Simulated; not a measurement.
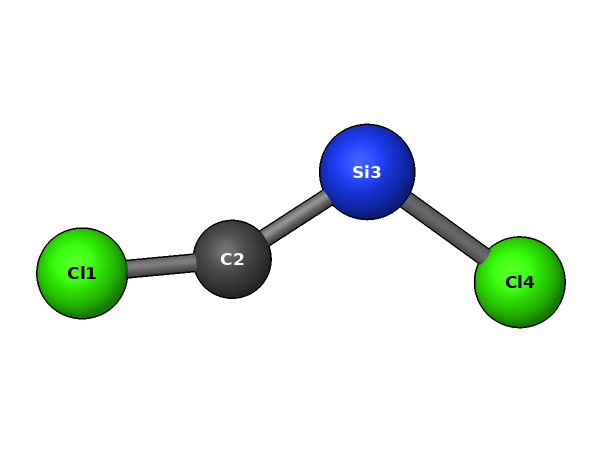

The questions are on Mulliken charges. The computed structure is the end point of a PBE0-D4/def2-TZVP optimisation. No frequency run is at hand to confirm it as a minimum. Level of theory: RKS PBE0-D4/def2-TZVP.

### Which atom carries the highest charge (most positive or least negative)?

Si3 (0.23 e).

### And the lowest?

Cl4 (−0.21 e).

List the Mulliken charges.

```csv
atom,value (e)
Cl1,0.10
C2,−0.12
Si3,0.23
Cl4,−0.21
```

Mulliken values depend strongly on the basis set and can even reverse the polarity of a bond.

Run time: the PBE0-D4/def2-TZVP run behind this (4 atoms in its input) took 19 s (wall time) on 2 threads of Arm Neoverse V2. The host was shared, and the program was a development build.
